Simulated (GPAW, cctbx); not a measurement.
# Structure factors of ZnSiP₂ by PBE, LDA, RPBE and r²SCAN

ZnSiP₂ (space group I4̄2d, No. 122), with a = 5.430 Å and c = 10.522 Å. The same cell was run with PBE, LDA, RPBE and r²SCAN in GPAW, and the bars show how far three structure factors of the conventional cell lie from those by PBE. The cell and the atoms were relaxed with PBE first. Core electrons are frozen as in free atoms, for r²SCAN as in those by PBE.

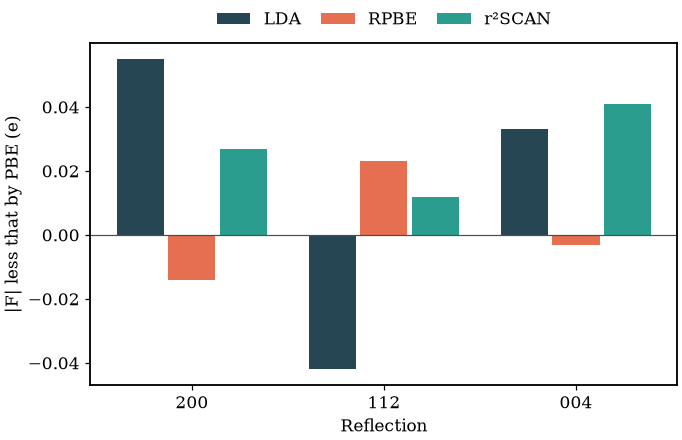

| functional | F(200) (e) | F(112) (e) | F(004) (e) |
| --- | --- | --- | --- |
| PBE | 53.514 | 171.484 | 52.342 |
| LDA | 53.569 | 171.442 | 52.375 |
| RPBE | 53.500 | 171.507 | 52.339 |
| r²SCAN | 53.541 | 171.496 | 52.383 |

The largest difference is 0.055 e, by LDA on 200. For comparison, bonding itself changes |F| of 200 by −0.949 e with PBE, so the choice of functional is a small correction to it.

Unless a measurement is named, the values are calculated.

Run times and hardware (ZnSiP2), on shared hosts:

| program | run | level | atoms | k-mesh | cutoff | hardware | runs | wall time |
| --- | --- | --- | --- | --- | --- | --- | --- | --- |
| GPAW | SCF and density | PBE | 8 | 4×4×4 | 450 eV | 4 MPI ranks of Arm Neoverse V2 | 1 | 14 s |
| cctbx | structure factors | – | – | – | – | 1 thread of Arm Neoverse V2 | 3 | 0.26 to 0.29 s each |
| GPAW | SCF and density | LDA | 8 | 4×4×4 | 450 eV | 4 MPI ranks of Arm Neoverse V2 | 1 | 13 s |
| GPAW | SCF and density | RPBE | 8 | 4×4×4 | 450 eV | 4 MPI ranks of Arm Neoverse V2 | 1 | 14 s |
| GPAW | SCF and density | r2SCAN | 8 | 4×4×4 | 450 eV | 4 MPI ranks of Arm Neoverse V2 | 1 | 29 s |

Each time is that of one step. Some steps read the files of earlier runs, which need not all be listed here.
